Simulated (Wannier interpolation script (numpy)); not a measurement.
# Spin Hall effect in a 1T ZrS₂ monolayer

A single layer of ZrS₂ in the 1T form, a = 3.684 Å in the plane, relaxed without spin–orbit coupling. Bands with spin–orbit coupling from PBE in Quantum ESPRESSO were turned into Wannier functions on 4 × 4 × 1 k-points and interpolated to 164 × 164 × 1 for the sum, with Fermi occupations at 300 K. The spin points along the normal z, the current along x and the field along y; exchanging x and y turns the sign.

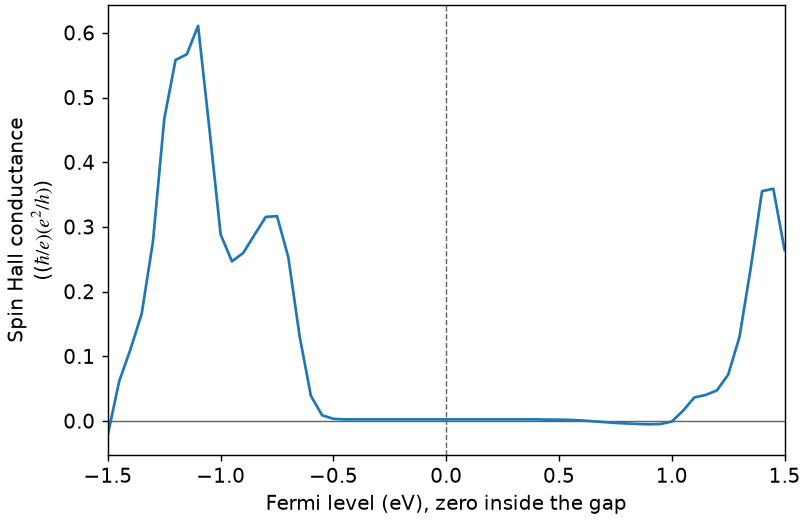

With the Fermi level in the gap the spin Hall conductance is practically zero. The Z₂ index of the filled bands is 0: the sheet is an ordinary insulator. The curve lies farthest from zero at −1.10 eV, with 0.61 (ħ/e)(e²/h). Moving along the axis means filling or emptying the same bands, so it only hints at what an alloy would do. What impurities add to the effect isn't part of this sum.

Unless a measurement is named, the values are calculated.

Measured cost of this study's runs, whether or not they are used above (PBE, spin-orbit, ZrS2, 3 atoms, cutoff 761.9 eV), on shared hosts:

| program | run | k-mesh | hardware | wall time |
| --- | --- | --- | --- | --- |
| Quantum ESPRESSO's pw.x | SCF | 7×7×1 | 4 MPI ranks of Arm Neoverse V2 | 26 s |
| Quantum ESPRESSO's pw.x | states at fixed density | 4×4×1 | 4 MPI ranks of Arm Neoverse V2 | 2.8 min |
| Wannier interpolation script | sums over meshes up to 164×164×1 | 4×4×1 | 4 threads of Arm Neoverse V2 | 3.7 s |

Each time is that of one step. Some steps read the files of earlier runs, which need not all be listed here.
